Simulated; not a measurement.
A series of calculations on Si₂H₃SF

Part 1: Relaxation

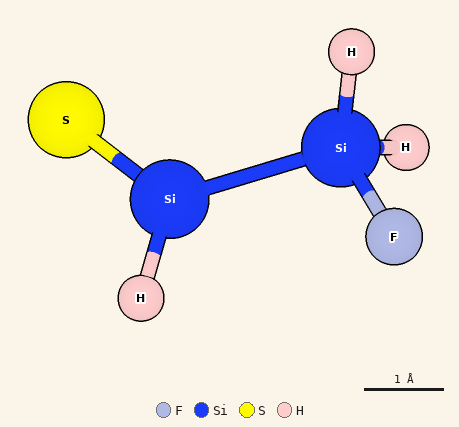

Si₂H₃SF, before the relaxation. Style: ball-and-stick. Shown at a tilt.

The run was meant to prepare an end point of a later path (torsion) calculation, from a guessed geometry; whether the relaxed structure still is that end point isn't judged here.

Computed with an electronic-structure code, RKS PBE0-D4/def2-SVP.

Input file:
```yaml
crystal:
  periodic: [false, false, false]
  atoms:
    - { symbol: F, position_ang: [-0.12816, 1.22752, -1.71086] }
    - { symbol: Si, position_ang: [0.2087, 0.96126, -0.15355] }
    - { symbol: Si, position_ang: [-0.257, -1.25535, 0.25534] }
    - { symbol: S, position_ang: [-0.04214, -2.14476, 2.02119] }
    - { symbol: H, position_ang: [1.61991, 1.30799, -0.04471] }
    - { symbol: H, position_ang: [-0.66035, 1.89547, 0.54982] }
    - { symbol: H, position_ang: [-0.74094, -1.99213, -0.91722] }
basis:
  gaussian: { orbitals: def2-SVP }
hamiltonian:
  xc: pbe0
  dispersion: d4
relax:
  f_tol: 0.015
  max_steps: 40
```

Run as
```bash
dft run input.yaml --threads 1 --pin off --max-ram 2048MiB --backend cpu --events-out ev --progress --plain --runs-dir out
```

> Where does the relaxation end?

S4 moves most after the best rigid fit: 0.18 Å. By element the largest moves are S 0.18 Å, H 0.12 Å, F 0.12 Å, Si 0.07 Å. Near-neighbour distances that change, for instance: Si2–Si3 2.302 → 2.347 Å, Si2–H5 1.457 → 1.490 Å, Si3–H7 1.467 → 1.499 Å, Si3–S4 1.989 → 1.958 Å. Bond angles that change, for instance: Si2–Si3–S4 124.5° → 118.5°, F1–Si2–H5 103.6° → 108.9°, Si3–Si2–H5 114.3° → 109.2°. Over 6 accepted moves (7 points after the start) the energy falls by 12.8 kJ/mol. Largest force component: 1.4 eV/Å at the start, 0.0034 eV/Å at the end. The line search rejected the trial step at point 4 of the run, counted from 0.

History of the run:

```tsv
step	E − E(0), kJ/mol	largest force component, eV/Å	note
0	0.00	1.3673	
1	-11.53	0.2024	
2	-12.46	0.1087	
3	-12.71	0.0478	
4	-12.54	0.1921	rejected
5	-12.80	0.0151	
6	-12.83	0.0169	
7	-12.84	0.0034
```

The structure at the end:

```xyz
7

F    -0.1202    1.3212   -1.7797
Si    0.1942    0.9731   -0.2191
Si   -0.2767   -1.2851    0.2129
S     0.0076   -1.9690    2.0257
H     1.6361    1.2343    0.0517
H    -0.6646    1.8280    0.6481
H    -0.7764   -2.1024   -0.9395
```

After the run, drawn alike:

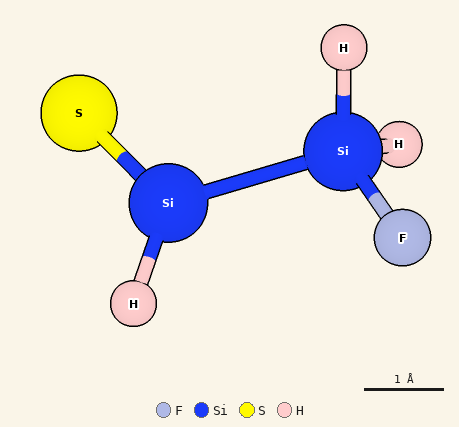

Part 2: Relaxation

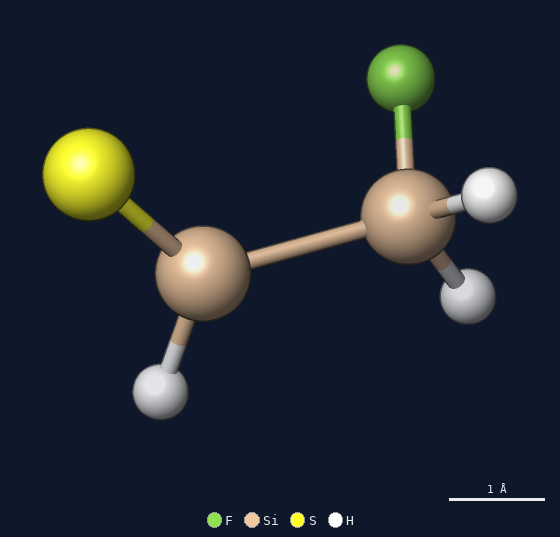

Starting structure of Si2H3SF. Style: ball-and-stick. Shown at a tilt.

The run was meant to prepare an end point of a later path (torsion) calculation, from a guessed geometry; whether the relaxed structure still is that end point isn't judged here.

Computed with an electronic-structure code, RKS PBE0-D4/def2-SVP.

Input file:
```yaml
crystal:
  periodic: [false, false, false]
  atoms:
    - { symbol: F, position_ang: [-0.12816, 1.22752, -1.71086] }
    - { symbol: Si, position_ang: [0.2087, 0.96126, -0.15355] }
    - { symbol: Si, position_ang: [-0.257, -1.25535, 0.25534] }
    - { symbol: S, position_ang: [-2.04237, -2.09593, 0.00774] }
    - { symbol: H, position_ang: [1.61991, 1.30799, -0.04471] }
    - { symbol: H, position_ang: [-0.66035, 1.89547, 0.54982] }
    - { symbol: H, position_ang: [0.89444, -2.03245, 0.72677] }
basis:
  gaussian: { orbitals: def2-SVP }
hamiltonian:
  xc: pbe0
  dispersion: d4
relax:
  f_tol: 0.015
  max_steps: 40
```

Command:
```bash
dft run input.yaml --threads 1 --pin off --max-ram 2048MiB --backend cpu --events-out ev --progress --plain --runs-dir out
```

**What does the optimiser find from here?**

Over 4 geometry steps the energy falls by 12.3 kJ/mol. The largest force component goes from 1.3 to 0.0076 eV/Å. F1 moves most after the best rigid fit: 0.082 Å. By element the largest moves are F 0.082 Å, H 0.073 Å, Si 0.071 Å, S 0.058 Å. Among the contacts that change: Si2–Si3 2.302 → 2.358 Å, Si2–H5 1.457 → 1.492 Å, Si3–H7 1.467 → 1.500 Å, Si3–S4 1.989 → 1.957 Å. Bond angles that change, for instance: F1–Si2–H5 103.6° → 108.6°, Si3–Si2–H6 114.3° → 109.8°, Si2–Si3–S4 124.5° → 121.4°. The run took 26 s on 1 thread of Intel(R) Xeon(R) Processor @ 2.70GHz (shared host), peak memory 0.17 GiB.

Step by step:

```
step  E − E(0), kJ/mol  largest force component, eV/Å
   0              0.00                         1.2528
   1            -11.32                         0.2442
   2            -12.15                         0.1071
   3            -12.33                         0.0304
   4            -12.35                         0.0076
```

Final geometry:

```xyz
7

F    -0.1569    1.2313   -1.7878
Si    0.1993    0.9845   -0.2199
Si   -0.2539   -1.2796    0.2584
S    -2.0402   -2.0379    0.0043
H     1.6382    1.3136   -0.0025
H    -0.6719    1.8604    0.6129
H     0.9205   -2.0638    0.7651
```

After the run, drawn alike:

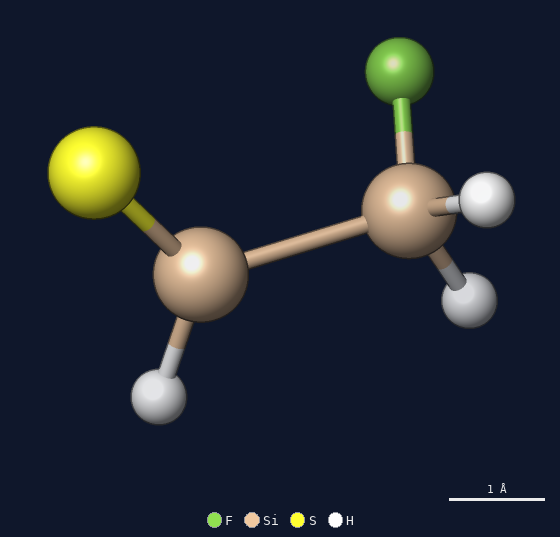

Part 3: Path

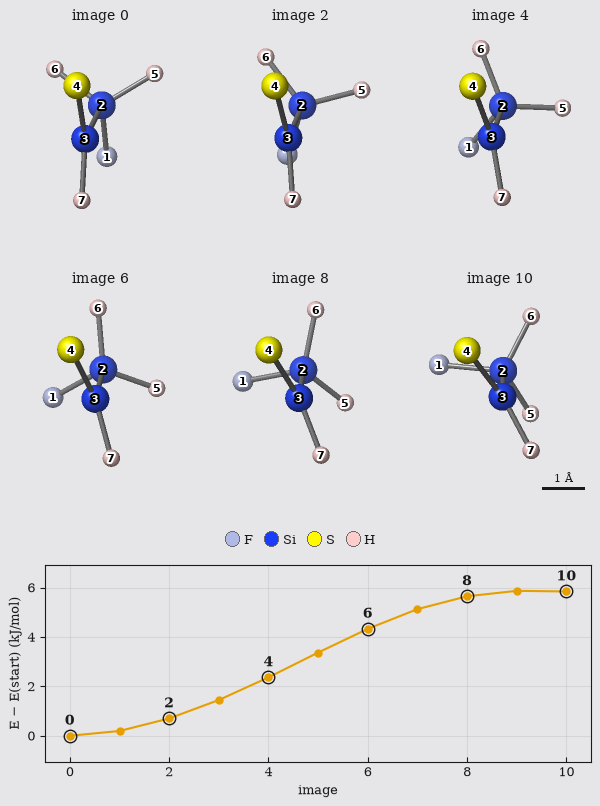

A search for the minimum-energy path of Si$_{2}$H$_{3}$SF by the nudged elastic band. Images are numbered from 0 (start) to 10 (end). A ball-and-stick model, seen from a free direction.

All numbers below come from an electronic-structure code, RKS PBE0-D4/def2-SVP. Set-up: 9 movable images; climbing image; force threshold 0.05 eV/Å; iteration limit 60; starting path through a guess of the saddle point.

> What happens along the path, and what is the barrier?

Forward barrier 5.87 kJ/mol, backward barrier 0.03 kJ/mol, with image 9 at the top; the reaction energy is +5.84 kJ/mol. The motion is a rotation about the Si2–Si3 bond by about 120°. No bond forms or breaks between the ends. Among the angles between lasting bonds that change up to the highest image: Si2–Si3–S4 118.5° → 121.4°, F1–Si2–Si3 110.1° → 107.6°. The band converged in 5 iterations, with a climbing image at the top.
